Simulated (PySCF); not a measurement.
**SiH4: frequency calculation**

The run: frequency calculation of SiH4. Method and program: RKS PBE0-D4/def2-TZVP, density fitting (PySCF 2.14.0).

The geometry comes from this level: PBE0-D4/def2-TZVP.

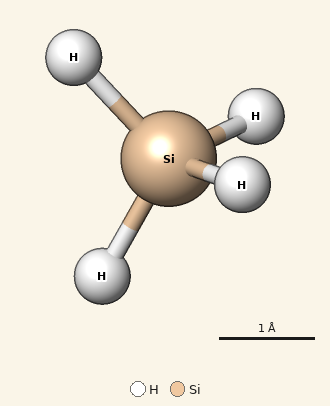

**Figure 1.** The structure (ball-and-stick view, seen at a tilt).

Summary

```csv
quantity,value
outcome,converged
total energy,−7939.1212 eV
hardware,"4 threads of Arm Neoverse V2, 23 GiB of memory available, shared host"
wall time,10 s (CPU time 35 s)
peak memory,0.85 GiB
```

The input
```python
import json, numpy as np
from pyscf import gto, scf, dft, mp, cc
EV, BOHR = 27.211386245988, 0.529177210903
mol = gto.M(atom="""
H -0.021707 0.772625 -0.091757
Si -0.962406 0.999573 1.034200
H -0.290162 1.803766 2.085913
H -2.157300 1.730035 0.540913
H -1.380093 -0.307290 1.601362
""", basis="def2-tzvp", charge=0, spin=0, max_memory=8670, verbose=0)
def mean_field(mol, dm=None):
    mf = dft.RKS(mol, xc="pbe0").density_fit()
    mf.conv_tol = 1e-9; mf.grids.level = 4
    mf.kernel(dm0=dm)
    if not mf.converged: mf = mf.newton().run(mf.mo_coeff, mf.mo_occ)
    assert mf.converged
    return mf
def d4(mol):
    from pyscf.dispersion.dftd4 import DFTD4Dispersion
    real = gto.M(atom=[(mol.atom_pure_symbol(i), mol.atom_coord(i)) for i in range(5)], unit='B', charge=mol.charge, spin=None, basis='def2-svp', verbose=0)
    r = DFTD4Dispersion(real, xc="pbe0", atm=True).get_dispersion(grad=True); return r["energy"], r["gradient"]
def energy_and_gradient(mol, dm=None):
    mf = mean_field(mol, dm); e, g = d4(mol)
    return mf, (mf.e_tot + e) * EV, (mf.nuc_grad_method().kernel()[:5] + g) * EV / BOHR
out = {}
from pyscf.hessian import thermo
mf = mean_field(mol); n = mol.natm; h = mf.Hessian().kernel(); x0 = mol.atom_coords()
for i in range(n):
    for a in range(3):
        g = []
        for s in (1, -1):
            x = x0.copy(); x[i, a] += s * 0.005; g.append(d4(mol.set_geom_(x, unit='B', inplace=False))[1])
        h[i, :, a, :] += (g[0] - g[1]) / 0.01
for i in range(n): h[i, i] -= h[i].sum(0)  # translational sum rule: the analytic Hessian lacks the grid's response
w = thermo.harmonic_analysis(mol, h, imaginary_freq=False)['freq_wavenumber']; r = w[w > 0] * 1.239842e-4; T = [298.15, 498.15, 698.15, 898.15]
print("Vibrations: " + " ".join(f"{a:.2f}" for a in w) + f" cm⁻¹, zero-point energy {r.sum() / 2:.6f} eV")
A = [r.sum() / 2 + 8.617333e-5 * t * np.log(1 - np.exp(-r / 8.617333e-5 / t)).sum() for t in T]
out.update(energy=(mf.e_tot + d4(mol)[0]) * EV, converged=True, hessian=(h.transpose(0, 2, 1, 3).reshape(3 * n, -1) * EV / BOHR**2).round(5).tolist(), temperatures=T, free_energy=A)
out['s2'] = mf.spin_square()[0]; out['nelec'] = mol.nelec
print(f"Total energy {out['energy']:.6f} eV, <S^2> {out['s2']:.4f}")
json.dump(out, open("out.json", "w"), default=float)
```

Launch command:
```bash
OMP_NUM_THREADS=4 python run.py
```

Output
```
Vibrations: 906.34 906.39 906.57 968.21 968.22 2234.14 2243.40 2243.89 2244.42 cm⁻¹, zero-point energy 0.844430 eV
Total energy -7939.121161 eV, <S^2> 0.0000
```

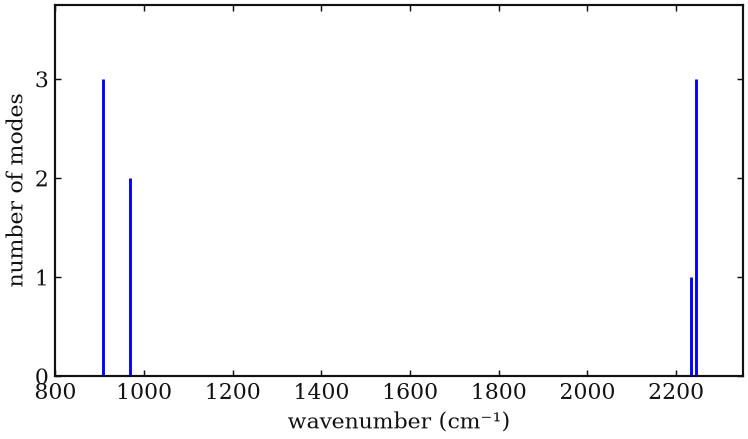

**Figure 2.** Harmonic vibrational wavenumbers from the force constants; neighbouring modes closer than 6 cm⁻¹ are counted in one stick. 9 modes from 906 to 2244 cm⁻¹, none imaginary.
